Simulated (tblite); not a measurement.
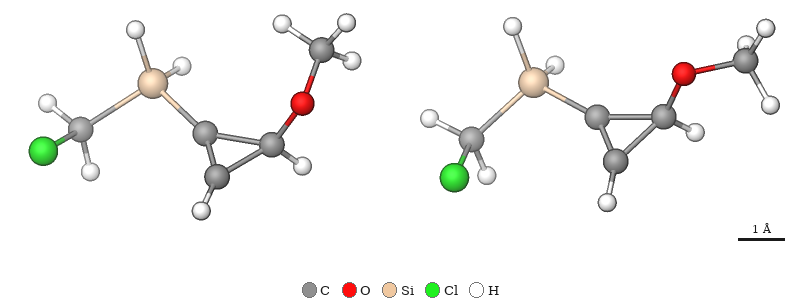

Two geometries of C$_{5}$H$_{9}$ClOSi, drawn at one scale. One is the start of a relaxation, the other its converged end. The picture is a ball-and-stick view, seen at a tilt.

Method: GFN2-xTB geometry optimisation, gas phase in tblite 0.8.0. 

Which one is relaxed?

The left one is the relaxed one. After 175 geometry steps the energy has fallen by 10.6 kcal/mol. An H atom moves most after the best rigid fit: 1.60 Å. By element the largest moves are H 1.60 Å, O 0.76 Å, C 0.65 Å, Cl 0.63 Å, Si 0.45 Å. Some distances before and after: C–Si 1.844 → 1.912 Å, C–H 1.112 → 1.062 Å, H–Si 1.491 → 1.463 Å, C–O 1.378 → 1.399 Å. Among the angles between lasting bonds that change: O–C–H 119.1° → 112.7°, C–C–H 115.3° → 121.4°, C–O–C 107.2° → 113.0°. Among other motions, torsion angles change about C–O by about 70°.

Timing: the GFN2-xTB geometry optimisation behind this (17 atoms in its input) took 2.4 s of wall time on one thread of Arm Neoverse N1, with a peak memory of 0.18 GiB. The host was shared with other jobs.
